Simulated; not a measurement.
# WSO (2H monolayer (Janus)): band edges against the vacuum level, part 2 of 2

Wanted: ionisation potential and electron affinity of WSO (2H monolayer (Janus)) from density functionals and G0W0.

Density functionals and G0W0, plane waves, PAW, Coulomb interaction cut off across the vacuum. Known limits of the many-body steps: not at the basis limit; coarse mesh for a sheet; no spin-orbit coupling.

So far. Step 6 (G0W0@PBE, 84 bands, 6×6×1 mesh): The gap on the mesh goes from 1.55 eV to 2.63 eV, a correction of +1.08 eV. Between the two edge states, bare exchange in place of the xc potential would open the gap by 5.83 eV, and correlation takes back 4.75 eV. Step 7 (G0W0@PBE, 215 bands, 6×6×1 mesh): Against the run with 6×6×1 mesh, 71 empty bands, screening to 27 eV, PAW set soft_1 files, the gap moves by −0.20 eV.

### Step 8. G0W0@PBE, 449 bands, 6×6×1 mesh

Level of this step: G0W0 on PBE, plane waves, PAW; PAW set soft_1.

Contents of input.yaml:

```yaml
crystal:
  lattice:
    - [3.0054232082, 0.0, 0.0]
    - [-1.5027116041, 2.6027728474, 0.0]
    - [0.0, 0.0, 28.8]
  atoms:
    - { symbol: W, position: [0.3333333333, 0.6666666667, 0.5081420806] }
    - { symbol: O, position: [0.6666666667, 0.3333333333, 0.5486219072] }
    - { symbol: S, position: [0.6666666667, 0.3333333333, 0.4513780928] }
  periodic: [true, true, false]
kpoints:
  mp_grid: { grid: [6, 6, 1] }
hamiltonian:
  xc: pbe
  pseudopotentials: { kind: paw, paw: { folder: soft_1 } }
scf:
  occupations: { method: fixed }
  convergence: { dr2_threshold: 1.0e-10 }
gw:
  n_empty_bands: 436
  ecut_chi: 90.0
  qp_bands: [v2, c2]
  qp_kpoints: band_edges
  screening: { model: contour_deformation }
```

Run with:

```console
$ dft run input.yaml --threads 4 --pin off --max-ram 17510MiB --backend cpu --events-out ev --progress --plain --runs-dir out
```

Numbers of over 12 decimals in the logs are rounded to 6 here.

Output:

```text
[...]
Crystal: 3 atoms, lattice volume = 225.286 Å³
Basis set: ecut = 420 eV, 4249 PW (Γ)
Bands: 17, of which v1, the nominal top of the filled ones, is band 13 counted from 1 (12 counted from 0)
Symmetry: 6 space group operations
[...]
k-points: 7 of 36 (time reversal used)
[...]
1    15     -3.3060   -16.0770    -3.7308   -20.5565  0.7316    -2.5428    -2.5574  root
[...]
6    12     -8.8183   -22.6662     3.6843   -18.5404  0.6971    -9.2656    -9.2598  root
     6    13     -6.5573   -20.0562     0.8984   -18.8674  0.7419    -6.8493    -6.8477  root
     6    14     -4.0577   -16.2960    -3.7113   -20.6418  0.7397    -3.4142    -3.4234  root
     6    15     -2.4784   -13.5900    -4.3247   -18.6833  0.7332    -1.6905    -1.7098  root
[key lines of the parts left out:]
SCF converged after 15 iterations
Free energy (F): -11856.779041 eV
Fermi energy:    -5.611191 eV
```

It took 93 s on 4 threads of Intel Xeon 6975P-C (Granite Rapids), shared host; peak memory 3.5 GiB.

Numbers from this step:

```yaml
bands_summed: 449
plane_waves_in_the_screening_matrix: 447
g0w0_gap_on_the_mesh: 2.393 eV
k_of_the_valence_top: 0, 0, 0
k_of_the_conduction_bottom: 0.3333, 0.3333, 0
starting_gap_on_the_mesh: 1.553 eV
least_direct_g0w0_gap_on_the_computed_points: 3.358 eV
```

Against the run with 6×6×1 mesh, 202 empty bands, screening to 54 eV, PAW set soft_1 files, the gap moves by −0.04 eV.

### Step 9. G0W0@PBE, 815 bands, 6×6×1 mesh

input.yaml: that of step 8 with these lines changed.

```diff
@@ -17,6 +17,5 @@
   occupations: { method: fixed }
-  convergence: { dr2_threshold: 1.0e-10 }
 gw:
-  n_empty_bands: 436
-  ecut_chi: 90.0
+  n_empty_bands: 802
+  ecut_chi: 135.0
   qp_bands: [v2, c2]
```

Output:

```text
[...]
Crystal: 3 atoms, lattice volume = 225.286 Å³
Basis set: ecut = 420 eV, 4249 PW (Γ)
Bands: 17, of which v1, the nominal top of the filled ones, is band 13 counted from 1 (12 counted from 0)
Symmetry: 6 space group operations
[...]
k-points: 7 of 36 (time reversal used)
[...]
1    15     -3.3060   -16.0769    -3.8997   -20.5564  0.7293    -2.7180    -2.7263  root
[...]
6    12     -8.8183   -22.6665     3.5153   -18.5406  0.6953    -9.4401    -9.4289  root
     6    13     -6.5574   -20.0562     0.7322   -18.8674  0.7402    -7.0181    -7.0140  root
     6    14     -4.0578   -16.2961    -3.8665   -20.6418  0.7368    -3.5735    -3.5786  root
     6    15     -2.4784   -13.5900    -4.4661   -18.6833  0.7319    -1.8391    -1.8513  root
[key lines of the parts left out:]
SCF converged after 12 iterations
Free energy (F): -11856.779041 eV
Fermi energy:    -5.611183 eV
```

Wall time 5.3 min (4 threads); peak memory 7.7 GiB; 20 min of CPU time.

This step gave:

```
bands summed                                 : 815
plane waves in the screening matrix          : 769
G0W0 gap on the mesh                         : 2.406 eV
k of the valence top                         : 0, 0, 0
k of the conduction bottom                   : 0.3333, 0.3333, 0
starting gap on the mesh                     : 1.553 eV
least direct G0W0 gap on the computed points : 3.364 eV
```

Against the run with 6×6×1 mesh, 436 empty bands, screening to 90 eV, PAW set soft_1 files, the gap moves by +0.013 eV.

### Step 10. Edges on one scale

Energies in eV below the vacuum level of the top face. Times are wall times on 4 threads of Intel Xeon 6975P-C (Granite Rapids), shared host, good to a factor of about two.

```csv
level,mesh,ionisation potential,electron affinity,difference,time
PBE,9×9×1,6.42,4.87,1.55,2.7 s
r2SCAN,9×9×1,6.70,5.04,1.66,3.9 s
HSE06,6×6×1,7.08,4.94,2.14,26 s
PBE0,6×6×1,7.43,4.61,2.82,26 s
"G0W0@PBE, 84 bands",6×6×1,6.23,3.59,2.63,6.7 s
"G0W0@PBE, 215 bands",6×6×1,6.42,3.98,2.44,19 s
"G0W0@PBE, 449 bands",6×6×1,6.62,4.23,2.39,93 s
"G0W0@PBE, 815 bands",6×6×1,6.79,4.39,2.41,5.3 min
```

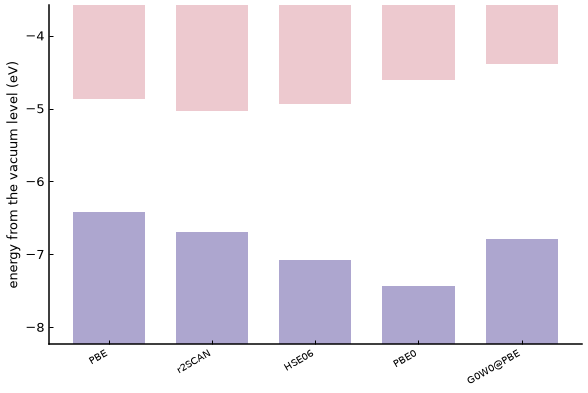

Valence (lower) and conduction (upper) bands against the vacuum level.

### Step 11. Results

| Property | Result |
| --- | --- |
| PBE | IP 6.42 eV, EA 4.87 eV |
| r2SCAN | IP 6.70 eV, EA 5.04 eV |
| HSE06 | IP 7.08 eV, EA 4.94 eV |
| PBE0 | IP 7.43 eV, EA 4.61 eV |
| G0W0@PBE, 815 bands (short of the band limit) | IP 6.79 eV, EA 4.39 eV |
| estimated G0W0 limit | IP 7.00 eV, EA 4.58 eV |
| known limits | not at the basis limit; coarse mesh for a sheet; no spin-orbit coupling |

In words: From 84 to 815 bands the ionisation potential grows by +0.56 eV while the gap changes by −0.23 eV. A line in one over the bands estimates limits of 7.00 eV and 4.58 eV; the pair below gives 6.81 eV for the first, so the estimate is still climbing and is likely low. Against PBE, G0W0 at that limit moves the valence edge by −0.58 eV and the conduction edge by +0.29 eV. The sheet has a dipole: the vacuum levels of its two faces differ (by 1.62 eV in one of the runs), so the bottom face's values shift. Absolute G0W0 levels, the valence edge above all, usually converge more slowly with bands than the gap, and all values hold for this one mesh. The mesh in the plane is coarse for a sheet; gap and any exciton binding can still move on denser ones. The many-body steps are scalar-relativistic: spin-orbit coupling is not in them.

[Paths, hosts, dates, memory and timing lines, banners, echoed tables and standing remarks are left out of the program output.]

[Logs are printed without paths, hosts, clocks, repeated set-up lines and the standing remarks that a program may print on its own settings, such as how far it seeks lower states.]

[Runs of the session that timed out or met a known fault of the program may be left out.]

[Cells called generated may have been cut or substituted from an entry of the Crystallography Open Database or the Materials Project.]

[Hosts, paths, dates, database ids (printed as entryN), source tags and the programs' standing remarks are cut or masked in the printed files.]
